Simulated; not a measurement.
# GdTaO3: a trial structure relaxed, part 2 of 3

The task: take a trial cell of GdTaO3 to zero force and stress.

DFT PBE, scalar-relativistic, plane waves, PAW. Earlier steps stand in the parts before.

### 3 Rough relaxation on the coarse mesh

Input file input.yaml:

```yaml
crystal:
  lattice:
    - [3.85752267, 0.0, 0.0]
    - [0.0, 3.98195888, 0.0]
    - [0.0, 0.0, 4.19200718]
  atoms:
    - { symbol: Gd, position: [0.0, 0.0, 0.0], spin: 7.0 }
    - { symbol: Ta, position: [0.5, 0.5, 0.5] }
    - { symbol: O, position: [0.0, 0.5, 0.5] }
    - { symbol: O, position: [0.5, 0.5, 0.0] }
    - { symbol: O, position: [0.5, 0.0, 0.5] }
basis:
  ecutwfc: 420
kpoints:
  mp_grid: { grid: [4, 4, 4] }
hamiltonian:
  xc: pbe
scf:
  occupations: { method: gaussian, width: 0.1 }
  lower_state_search: "off"
output:
  forces: true
  stress: true
  eigenvalues: true
  populations: true
magnetization:
  spin_polarized: true
relax:
  adjacent_minimum: "off"
  f_tol: 0.04
  max_steps: 70
  cell: { stress_tol: 0.4 }
```

Launch:

```sh
$ dft run input.yaml --threads 1 --pin off --max-ram 2560MiB --backend cpu --events-out ev --progress --plain --runs-dir out
```

Log:

```text
Warning: RAYON_NUM_THREADS=1 ignored (pool sized by the plan → 1); use --threads N
Gd: projections on atomic orbitals take those of the free atom [Kr 4d10] 4f7 5s2 5p6 5d1 6s2, of charge +0.00 (hamiltonian.pseudopotentials.projection_atoms); the dataset's partial waves leave at most 2.5e-4 of an orbital's norm unspanned inside its sphere
Engine: dft, x86_64-unknown-linux-gnu
Pseudopotentials: kind: paw
Pseudopotential: Gd, paw, valence charge 18, recommended cutoff 420 eV (normal), Gd.paw
Pseudopotential: Ta, paw, valence charge 13, recommended cutoff 420 eV (normal), Ta.paw
Pseudopotential: O, paw, valence charge 6, recommended cutoff 420 eV (normal), O.paw
Functional definition: PBE
  parameter kappa = 0.804
  parameter beta = 0.06672455060314922
  exchange = pbe_x(kappa = kappa, mu = beta*pi^2/3)
  correlation = pbe_c(beta = beta)
Crystal: 5 atoms, lattice volume = 64.391 Å³
Basis set: ecut = 420 eV, 1283 PW (Γ), exchange–correlation on 54×54×60 points (8 copies of the dense FFT grid, shifted against one another)
Bands: 34, of which v1, the nominal top of the filled ones, is band 25 counted from 1 (24 counted from 0)
Symmetry: 8 space group operations
Space group: Pmmm (ITA 47), of the structure as read, at distance tolerance 4.0e-5 Å
Magnetic group: BNS 47.249 (UNI 347), of the structure as read, at distance tolerance 4.0e-5 Å
k-points: 27 of 64
Non-local potential: Gd, projectors of the file, l = 0: 3, l = 1: 2, l = 2: 2, l = 3: 3
Non-local potential: Ta, projectors of the file, l = 0: 3, l = 1: 2, l = 2: 2, l = 3: 1
Non-local potential: O, projectors of the file, l = 0: 2, l = 1: 2, l = 2: 1
PAW form: soft (Blöchl's): semilocal exchange-correlation on the pseudo side does not see the compensation charge
PAW one-centre angular grid: Gd, 590 points (default); XC on 64 Gauss nodes
PAW one-centre angular grid: Ta, 590 points (default); XC on 64 Gauss nodes
PAW one-centre angular grid: O, 110 points (default); XC on 64 Gauss nodes
Initial density: superposition of atomic densities (chi_scale 0.1, normalization cell, long waves kept (reshape's long-wave potential 0.00 eV rms))
Starting moments: Σ|m| = 7 μB on 1 of 5 sites
Initial wavefunctions: pseudopotential atomic-orbital guess
Functional: x = pbe(κ = 0.804, μ = 0.2195149727645171), c = pbe(β = 0.06672455060314922)
SCF iter   1: F=—  HF=-20980.314070 eV  |F-HF|=—  |Δ(HF+E_count)|=         —  Δρ=5.15e-1 (↑2.18e-1 ↓5.15e-1)  dr2=3.93e2  dr2_m=1.80e1  M=1.224 μB ∫|m|=1.242 μB  β_m=0.03  ethr=3.10e-3  ⟨swp⟩=5.6  Hψ=7533  notcnv=0
Mixer restart at iter 1: flushing history
preconditioner: auto → Kerker (q_TF=auto, 2.607 Å⁻¹)  [metal: Δε(μ)=0.007 eV  Ē_g=11.524 eV  σ=0.100 eV  W_gap=0.04  n_scr=18 (ndim 8)  ℏωp=28.9 eV  f_vac=0.000  D(μ)=10.22/eV (n_scr^D=170)]
spin=Collinear: Kerker preconditioning applied to the charge; magnetization (m = ρ↑ − ρ↓) channel mixes plain (no charge-response kernel on spin).
SCF iter   2: F=—  HF=-20974.477428 eV  |F-HF|=—  |Δ(HF+E_count)|=    5.84e0  Δρ=1.81e-1 (↑1.81e-1 ↓9.03e-2)  dr2=3.78e1  dr2_m=5.39e0  M=5.000 μB ∫|m|=5.135 μB  β_m=0.10  ethr=3.10e-3  ⟨swp⟩=3.0  Hψ=3505  notcnv=0  defer=133
Mixer restart at iter 2: flushing history
SCF iter   3: F=—  HF=-20972.014138 eV  |F-HF|=—  |Δ(HF+E_count)|=    2.46e0  Δρ=1.57e-1 (↑1.57e-1 ↓7.60e-2)  dr2=2.42e1  dr2_m=4.99e0  M=5.079 μB ∫|m|=5.343 μB  β_m=0.42  ethr=3.10e-3  ⟨swp⟩=2.9  Hψ=3318  notcnv=0  defer=111
Mixer restart at iter 3: flushing history
SCF iter   4: F=—  HF=-20971.186282 eV  |F-HF|=—  |Δ(HF+E_count)|=   8.28e-1  Δρ=1.18e-1 (↑1.18e-1 ↓8.56e-2)  dr2=4.40e0  dr2_m=5.64e0  M=5.888 μB ∫|m|=6.122 μB  β_m=1.00  ethr=3.10e-3  ⟨swp⟩=2.7  Hψ=3451  notcnv=0  defer=105
SCF iter   5: F=—  HF=-20970.051998 eV  |F-HF|=—  |Δ(HF+E_count)|=    1.13e0  Δρ=4.88e-2 (↑4.88e-2 ↓4.43e-2)  dr2=8.04e0  dr2_m=1.74e-2  M=5.419 μB ∫|m|=5.667 μB  β_m=0.25  ethr=3.10e-3  ⟨swp⟩=2.3  Hψ=3941  notcnv=0  defer=91
Mixer restart at iter 5: flushing history
SCF iter   6: F=—  HF=-20971.404284 eV  |F-HF|=—  |Δ(HF+E_count)|=    1.35e0  Δρ=1.24e-1 (↑3.30e-2 ↓1.24e-1)  dr2=6.13e0  dr2_m=3.30e0  M=6.951 μB ∫|m|=7.168 μB  β_m=0.33  ethr=3.10e-3  ⟨swp⟩=3.1  Hψ=3515  notcnv=0  defer=91
Mixer restart at iter 6: flushing history
SCF iter   7: F=—  HF=-20970.443147 eV  |F-HF|=—  |Δ(HF+E_count)|=   9.61e-1  Δρ=7.63e-2 (↑2.09e-2 ↓7.63e-2)  dr2=2.27e0  dr2_m=1.20e0  M=6.757 μB ∫|m|=7.035 μB  β_m=0.72  ethr=3.10e-3  ⟨swp⟩=2.9  Hψ=3004  notcnv=0  defer=120
Mixer restart at iter 7: flushing history
SCF iter   8: F=—  HF=-20970.608454 eV  |F-HF|=—  |Δ(HF+E_count)|=   1.65e-1  Δρ=9.00e-2 (↑1.36e-2 ↓9.00e-2)  dr2=6.95e0  dr2_m=1.26e0  M=5.473 μB ∫|m|=5.772 μB  β_m=0.11  ethr=3.10e-3  ⟨swp⟩=2.9  Hψ=2859  notcnv=0  defer=127
Mixer restart at iter 8: flushing history
SCF iter   9: F=—  HF=-20970.688474 eV  |F-HF|=—  |Δ(HF+E_count)|=   8.00e-2  Δρ=4.64e-2 (↑1.29e-2 ↓4.64e-2)  dr2=1.70e0  dr2_m=2.28e-1  M=6.728 μB ∫|m|=7.037 μB  β_m=0.20  ethr=3.10e-3  ⟨swp⟩=2.6  Hψ=2761  notcnv=0  defer=112
Mixer restart at iter 9: flushing history
SCF iter  10: F=—  HF=-20970.698932 eV  |F-HF|=—  |Δ(HF+E_count)|=   1.05e-2  Δρ=2.22e-2 (↑1.16e-2 ↓2.22e-2)  dr2=4.77e-1  dr2_m=2.75e-2  M=6.538 μB ∫|m|=6.825 μB  β_m=1.00  ethr=3.10e-3  ⟨swp⟩=1.6  Hψ=2434  notcnv=0  defer=110
SCF iter  11: F=—  HF=-20971.223445 eV  |F-HF|=—  |Δ(HF+E_count)|=   5.25e-1  Δρ=1.88e-2 (↑1.27e-2 ↓1.88e-2)  dr2=5.14e-1  dr2_m=7.79e-3  M=6.592 μB ∫|m|=6.898 μB  β_m=0.30  ethr=9.73e-4  ⟨swp⟩=2.0  Hψ=2093  notcnv=0  defer=118
Mixer restart at iter 11: flushing history
spin-set hold released at iteration 11 (site moments contracting): the magnetisation degrees of freedom join the quasi-Newton model from the next iteration; the mixer history was flushed
SCF iter  12: F=—  HF=-20971.660725 eV  |F-HF|=—  |Δ(HF+E_count)|=   4.37e-1  Δρ=5.09e-2 (↑8.00e-3 ↓5.09e-2)  dr2=1.86e0  dr2_m=4.56e-1  M=6.006 μB ∫|m|=6.224 μB  β_m=0.29  ethr=9.73e-4  ⟨swp⟩=2.6  Hψ=2816  notcnv=0  defer=119
SCF iter  13: F=—  HF=-20971.943206 eV  |F-HF|=—  |Δ(HF+E_count)|=   2.82e-1  Δρ=5.48e-2 (↑1.39e-2 ↓5.48e-2)  dr2=2.97e0  dr2_m=2.96e-1  M=6.935 μB ∫|m|=7.215 μB  β_m=0.08  ethr=9.73e-4  ⟨swp⟩=3.0  Hψ=3561  notcnv=0  defer=98
SCF iter  14: F=—  HF=-20971.791066 eV  |F-HF|=—  |Δ(HF+E_count)|=   1.52e-1  Δρ=3.07e-2 (↑8.14e-3 ↓3.07e-2)  dr2=8.94e-1  dr2_m=9.25e-2  M=6.739 μB ∫|m|=7.041 μB  β_m=0.09  ethr=9.73e-4  ⟨swp⟩=2.6  Hψ=2879  notcnv=0  defer=103
SCF iter  15: F=—  HF=-20972.067420 eV  |F-HF|=—  |Δ(HF+E_count)|=   2.76e-1  Δρ=5.00e-2 (↑9.37e-3 ↓5.00e-2)  dr2=2.22e0  dr2_m=2.97e-1  M=6.924 μB ∫|m|=7.203 μB  β_m=0.13  ethr=9.73e-4  ⟨swp⟩=2.3  Hψ=2118  notcnv=0  defer=106
SCF iter  16: F=—  HF=-20972.002995 eV  |F-HF|=—  |Δ(HF+E_count)|=   6.44e-2  Δρ=3.90e-2 (↑5.75e-3 ↓3.90e-2)  dr2=1.22e0  dr2_m=2.06e-1  M=6.857 μB ∫|m|=7.142 μB  β_m=0.17  ethr=9.73e-4  ⟨swp⟩=2.2  Hψ=2571  notcnv=0  defer=117
SCF iter  17: F=—  HF=-20971.975163 eV  |F-HF|=—  |Δ(HF+E_count)|=   2.78e-2  Δρ=3.23e-2 (↑4.83e-3 ↓3.23e-2)  dr2=8.44e-1  dr2_m=1.40e-1  M=6.814 μB ∫|m|=7.100 μB  β_m=0.20  ethr=9.73e-4  ⟨swp⟩=1.5  Hψ=1910  notcnv=0  defer=117
SCF iter  18: F=—  HF=-20971.926605 eV  |F-HF|=—  |Δ(HF+E_count)|=   4.86e-2  Δρ=1.99e-3 (↑1.99e-3 ↓1.41e-3)  dr2=6.73e-3  dr2_m=3.05e-4  M=6.588 μB ∫|m|=6.879 μB  β_m=0.39  ethr=9.73e-4  ⟨swp⟩=1.8  Hψ=1969  notcnv=0  defer=117
SCF iter  19: F=—  HF=-20971.927571 eV  |F-HF|=—  |Δ(HF+E_count)|=   9.66e-4  Δρ=2.38e-3 (↑1.39e-3 ↓2.38e-3)  dr2=9.18e-3  dr2_m=3.33e-4  M=6.595 μB ∫|m|=6.886 μB  β_m=0.39  ethr=1.37e-5  ⟨swp⟩=1.9  Hψ=2298  notcnv=0  defer=119
SCF iter  20: F=—  HF=-20971.928070 eV  |F-HF|=—  |Δ(HF+E_count)|=   5.00e-4  Δρ=7.61e-4 (↑4.51e-4 ↓7.61e-4)  dr2=5.96e-4  dr2_m=1.44e-4  M=6.568 μB ∫|m|=6.861 μB  β_m=0.69  ethr=1.37e-5  ⟨swp⟩=2.0  Hψ=2642  notcnv=0  defer=119
SCF iter  21: F=—  HF=-20971.928737 eV  |F-HF|=—  |Δ(HF+E_count)|=   6.66e-4  Δρ=4.96e-3 (↑7.56e-4 ↓4.96e-3)  dr2=1.69e-2  dr2_m=4.05e-3  M=6.601 μB ∫|m|=6.898 μB  β_m=0.69  ethr=1.22e-6  ⟨swp⟩=2.0  Hψ=2993  notcnv=0  defer=119
SCF iter  22: F=—  HF=-20971.928257 eV  |F-HF|=—  |Δ(HF+E_count)|=   4.80e-4  Δρ=1.82e-3 (↑3.22e-4 ↓1.82e-3)  dr2=2.58e-3  dr2_m=4.88e-4  M=6.547 μB ∫|m|=6.851 μB  β_m=0.63  ethr=1.22e-6  ⟨swp⟩=2.0  Hψ=3174  notcnv=0  defer=119
SCF iter  23: F=—  HF=-20971.928156 eV  |F-HF|=—  |Δ(HF+E_count)|=   1.01e-4  Δρ=8.88e-5 (↑4.60e-5 ↓8.88e-5)  dr2=1.02e-5  dr2_m=1.12e-6  M=6.562 μB ∫|m|=6.867 μB  β_m=0.82  ethr=1.22e-6  ⟨swp⟩=1.6  Hψ=1913  notcnv=0  defer=119
SCF iter  24: F=—  HF=-20971.928072 eV  |F-HF|=—  |Δ(HF+E_count)|=   8.41e-5  Δρ=7.47e-5 (↑4.23e-5 ↓7.47e-5)  dr2=5.78e-6  dr2_m=9.05e-7  M=6.559 μB ∫|m|=6.867 μB  β_m=0.91  ethr=2.08e-8  ⟨swp⟩=2.0  Hψ=3002  notcnv=0  defer=121
SCF iter  25: F=—  HF=-20971.928073 eV  |F-HF|=—  |Δ(HF+E_count)|=   1.07e-6  Δρ=6.49e-5 (↑3.70e-5 ↓6.49e-5)  dr2=3.78e-6  dr2_m=6.65e-7  M=6.558 μB ∫|m|=6.868 μB  β_m=0.83  ethr=1.18e-8  ⟨swp⟩=2.0  Hψ=2320  notcnv=0  defer=121
SCF iter  26: F=—  HF=-20971.928073 eV  |F-HF|=—  |Δ(HF+E_count)|=   2.87e-7  Δρ=5.92e-5 (↑2.00e-5 ↓5.92e-5)  dr2=2.45e-6  dr2_m=5.85e-7  M=6.556 μB ∫|m|=6.868 μB  β_m=0.87  ethr=7.71e-9  ⟨swp⟩=2.1  Hψ=2251  notcnv=0  defer=121
SCF iter  27: F=—  HF=-20971.928074 eV  |F-HF|=—  |Δ(HF+E_count)|=   1.39e-7  Δρ=1.33e-5 (↑6.92e-6 ↓1.33e-5)  dr2=1.23e-7  dr2_m=3.84e-8  M=6.556 μB ∫|m|=6.869 μB  β_m=0.94  ethr=4.99e-9  ⟨swp⟩=1.1  Hψ=1716  notcnv=0  defer=121
SCF iter  28: F=—  HF=-20971.928074 eV  |F-HF|=—  |Δ(HF+E_count)|=   1.48e-7  Δρ=2.48e-5 (↑8.67e-6 ↓2.48e-5)  dr2=5.55e-7  dr2_m=8.28e-8  M=6.555 μB ∫|m|=6.869 μB  β_m=0.94  ethr=2.04e-10  ⟨swp⟩=10.3  Hψ=8159  notcnv=0
SCF iter  29: F=—  HF=-20971.928074 eV  |F-HF|=—  |Δ(HF+E_count)|=   1.40e-8  Δρ=1.57e-5 (↑4.00e-6 ↓1.57e-5)  dr2=2.08e-7  dr2_m=3.57e-8  M=6.555 μB ∫|m|=6.869 μB  β_m=0.97  ethr=2.50e-10  ⟨swp⟩=2.0  Hψ=2451  notcnv=0
SCF iter  30: F=-20971.928074 eV  HF=-20971.928074 eV  |F-HF|=1.24e-9  |Δ(HF+E_count)|=   1.68e-9  Δρ=1.41e-6 (↑1.06e-6 ↓1.41e-6)  dr2=1.99e-9  dr2_m=2.13e-10  M=6.555 μB ∫|m|=6.870 μB  ethr=2.04e-10  ⟨swp⟩=3.8  Hψ=4977  notcnv=0
SCF 1 converged in 30 iterations: F = -20971.928074 eV  dr2 = 1.99e-9
relax step   1: F+E_penalty+E_count = -20971.92807374 eV  Δ(F+E_penalty+E_count) = +0.000e0 eV  max|allowed force component| = 3.865e-30 eV/Å  Δτ_max = 0.0000 Å  P = +7.048 GPa  Ω = 64.391 Å³  (30 SCF iters, dr2 threshold 1.00e-7 eV, accepted)
[... from here on, the SCF cycles and remarks between the steps are left out ...]
relax step   2: F+E_penalty+E_count = -20972.07025473 eV  Δ(F+E_penalty+E_count) = -1.422e-1 eV  max|allowed force component| = 1.519e-28 eV/Å  Δτ_max = 0.0000 Å  P = -1.054 GPa  Ω = 66.633 Å³  energy of the carried Pulay correction = -8.102e-3 eV  (14 SCF iters, dr2 threshold 5.00e-7 eV, accepted)
relax step   3: F+E_penalty+E_count = -20972.10045023 eV  Δ(F+E_penalty+E_count) = -3.020e-2 eV  max|allowed force component| = 3.481e-30 eV/Å  Δτ_max = 0.0000 Å  P = -0.186 GPa  Ω = 66.192 Å³  energy of the carried Pulay correction = -6.537e-3 eV  (14 SCF iters, dr2 threshold 5.00e-7 eV, accepted)
relax step   4: F+E_penalty+E_count = -20972.10440898 eV  Δ(F+E_penalty+E_count) = -3.959e-3 eV  max|allowed force component| = 7.258e-30 eV/Å  Δτ_max = 0.0000 Å  P = -0.030 GPa  Ω = 66.100 Å³  energy of the carried Pulay correction = -6.214e-3 eV  (14 SCF iters, dr2 threshold 5.00e-7 eV, accepted)
relax step   5: F+E_penalty+E_count = -20972.11763538 eV  Δ(F+E_penalty+E_count) = -1.323e-2 eV  max|allowed force component| = 2.524e-30 eV/Å  Δτ_max = 0.0000 Å  P = +0.260 GPa  Ω = 66.100 Å³  stress off target by 5.98e-1 GPa  SCF on the basis re-selected at this cell (its energy is not comparable with the rows above)  (8 SCF iters)
relax step   6: F+E_penalty+E_count = -20972.11767316 eV  Δ(F+E_penalty+E_count) = -3.778e-5 eV  max|allowed force component| = 3.363e-29 eV/Å  Δτ_max = 0.0000 Å  P = +0.010 GPa  Ω = 66.187 Å³  energy of the carried Pulay correction = -3.138e-4 eV  (9 SCF iters, dr2 threshold 5.00e-7 eV, accepted)
relax step   7: F+E_penalty+E_count = -20972.11832287 eV  Δ(F+E_penalty+E_count) = -6.497e-4 eV  max|allowed force component| = 3.282e-29 eV/Å  Δτ_max = 0.0000 Å  P = +0.013 GPa  Ω = 66.187 Å³  stress off target by 2.35e-2 GPa  SCF on the basis re-selected at this cell (its energy is not comparable with the rows above)  (5 SCF iters)
basis re-selected at this cell: Δ(F+E_penalty+E_count) = -6.497e-4 eV, ΔP = +0.003 GPa vs the last step (what re-selecting the basis moved, of the pressure what is left beyond the Pulay correction that the steps carried, after the strain that the cell walked since its last selection, with what the two solves' SCF thresholds leave and, on support functions, any second-order correction that the steps lacked; it is no measure of the basis error at this ecutwfc). The dense FFT grid was sized anew with the basis: this SCF ran on 30×30×30 points, the steps before it on 27×30×30, so part of this shift can come from that change (see relax.cell in the input reference). This SCF's stress stands 2.35e-2 GPa from its target on what of the cell is left free (relax.cell.stress_tol is 4.00e-1 GPa) and its largest allowed force component is 3.28e-29 eV/Å (relax.f_tol is 4.00e-2 eV/Å): within both
SCF converged after 5 iterations
Magnetization: 6.3571 μB (27.6786 up, 21.3214 down)
Absolute magnetization: 6.9521 μB (∫|ρ↑−ρ↓|, with the PAW one-centre terms)
Spin contamination: 0.3446 ħ² per cell (⟨S²⟩ above its minimum at these occupations)
Per-site moments (μB) at R_I (Å): [(6.525067889084449, 1.1798247405948805), (-0.097318637626338, 0.8342453640714004), (-0.021668476385404124, 0.8342453640714004), (-0.021633850608513264, 0.8343543918454335), (-0.021657993182534082, 0.8342787849664842)]
Free energy (F): -20972.118323 eV
Harris-Foulkes:  -20972.118323 eV  (|F-HF|=7.89e-10)
Internal energy: -20972.086951 eV  (E = F + TS)
E sigma→0 (E₀):  -20972.102637 eV
Entropy (-TS):   -0.031372 eV (-6.274 meV/atom)
Fermi energy:    16.231019 eV
--- Per-component energies (eV) ---
  E_band       = -69.925537
  E_kinetic    = 1284.502653
  E_local      = -3345.223014  (includes V_loc(G=0)·N_el)
  E_nonlocal   = 473.192131
  E_hartree    = 1296.092275
  E_xc         = -668.114705
  E_vxc        = -733.254025  (∫ρ·V_xc dr)
  E_paw        = -15333.673179  (= ΣΔE_a)
  E_vpaw       = -341.337000  (= ΣTr[D̂ρ^β])
  E_aug_tail   = 0.007464  (compensation charges beyond the density's cutoff)
  E_ewald      = -4678.870576
  E_smearing   = -0.031372  (= −TS)
  E_closure    = 0.000000  (closes the sum)
  Σ components = -20972.118323   (vs F -20972.118323, Δ=0.00e0)
--- Forces (eV/Å), atoms counted from 1 ---
  atom   1  Gd     0.00000000    -0.00000000     0.00000000
  atom   2  Ta     0.00000000    -0.00000000     0.00000000
  atom   3  O      0.00000000    -0.00000000     0.00000000
  atom   4  O     -0.00000000    -0.00000000     0.00000000
  atom   5  O     -0.00000000    -0.00000000     0.00000000
  max |Σ_I F_I| component: 1.18e-28 eV/Å
--- Stress (GPa, compression-positive) ---
        0.023467       0.000000       0.000000
        0.000000       0.016067       0.000000
        0.000000       0.000000      -0.001650
  P = ⅓ Tr σ = 0.0126 GPa (0.126 kbar)
--- Band table (eV; the first three rows and the last of 54) ---
  k-point 0 ↑: bands = ["-53.5272", "-29.8015", "-20.1889", "-20.1888", "-20.1886", "-7.4345", "-7.4344", "-7.4343", "-5.6166", "-4.8138", "-4.8130", "9.2824", "9.2829", "9.2832", "10.3425", "10.3428", "10.3429", "11.2430", "11.2430", "11.2430", "11.8268", "11.8269", "11.8270", "12.0381", "12.0382", "12.0382", "12.1471", "14.6535", "14.6537", "14.6542", "15.5339", "15.5349", "15.8319", "19.0075"]
[... 3 lines left out ...]
--- Relaxed structure (5 steps of the walk, 5 accepted, 2 SCFs on fresh bases) ---
  F+E_penalty+E_count = -20972.11832287 eV   max|allowed force component| = 3.282e-29 eV/Å   (the final SCF, on the basis selected at the relaxed cell)
  cell:  # Å, volume = 66.1872 Å³
    - [4.044826007618912, 0.0, 0.0]
    - [0.0, 4.044988048322348, 0.0]
    - [0.0, 0.0, 4.045354627129375]
  atoms:
    - { symbol: Gd, position: [6.240825100540613e-37, 0.0, 0.0] }
    - { symbol: Ta, position: [0.49999999999999994, 0.5, 0.49999999999999994] }
    - { symbol: O, position: [-1.5602062751351534e-37, 0.5, 0.49999999999999994] }
    - { symbol: O, position: [0.49999999999999994, 0.5, 0.0] }
    - { symbol: O, position: [0.49999999999999994, 0.0, 0.49999999999999994] }
--- Löwdin populations: 5 sites ---
  site symbol       q [e]    m [muB]
     0     Gd     17.0624     6.6659
     1     Ta     11.7776    -0.2345
     2      O      6.6669    -0.0201
     3      O      6.6669    -0.0201
     4      O      6.6669    -0.0201
  spilling = 0.003252 (of n_electrons = 49.000000)
```

Wall time 2.3 min (1 thread of Intel Xeon at 2.50GHz (Skylake/Cascade Lake), shared host); peak memory 0.46 GiB.

Step by step:

| step | energy from step 1 (eV/cell) | largest force component (eV/Å) | pressure (GPa) | volume (Å³) |
| --- | --- | --- | --- | --- |
| 1 | 0.0000 | 0.0000 | 7.05 | 64.39 |
| 2 | -0.1422 | 0.0000 | -1.05 | 66.63 |
| 3 | -0.1724 | 0.0000 | -0.19 | 66.19 |
| 4 | -0.1763 | 0.0000 | -0.03 | 66.10 |
| 5 | -0.1896 | 0.0000 | 0.26 | 66.10 |
| 6 | -0.1896 | 0.0000 | 0.01 | 66.19 |
| 7 | -0.1902 | 0.0000 | 0.01 | 66.19 |

Step 1 is the start. Steps 5, 7 each repeat the geometry before them on a plane-wave basis chosen anew, so the energy can jump there without any move.

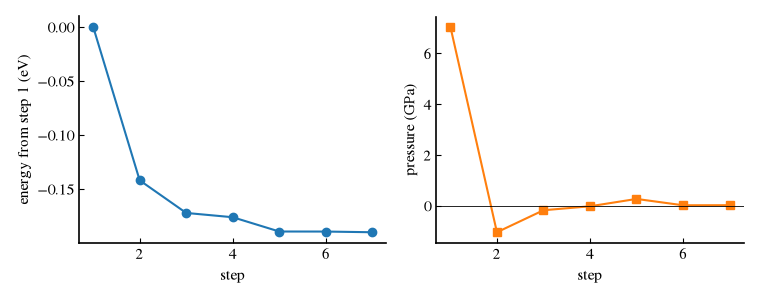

Energy and pressure along the relaxation.

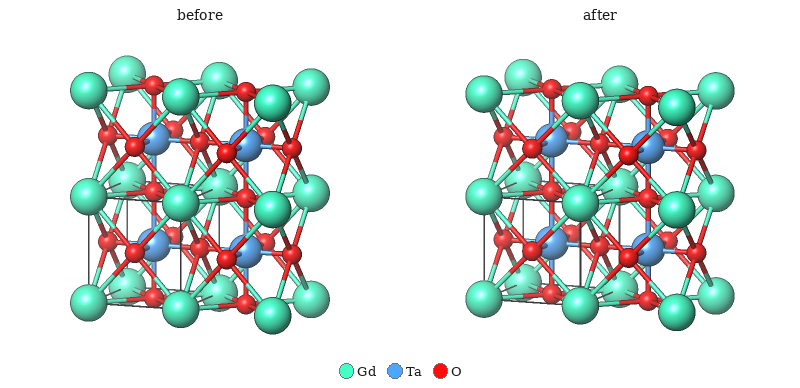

Before and after, at one scale.

|  | before | after | change |
| --- | --- | --- | --- |
| a (Å) | 3.858 | 4.045 | +4.9 % |
| b (Å) | 3.982 | 4.045 | +1.6 % |
| c (Å) | 4.192 | 4.045 | -3.5 % |
| volume (Å³/atom) | 12.88 | 13.24 | +2.8 % |
| shortest distance (Å) | 1.929 | 2.022 | +4.9 % |
| space group (0.01 Å) | Pmmm | Pm-3m | changed |

Site by site:

```tsv
atom	moment in the atom's sphere (μB)	Löwdin electrons
Gd1	6.53	17.06
Ta2	-0.10	11.78
O3	-0.02	6.67
O4	-0.02	6.67
O5	-0.02	6.67
```

The Löwdin counts miss 0.16 of the 49 electrons, which the atomic orbitals do not span, so they are no charges.

(Part 2 of 3 ends here.)
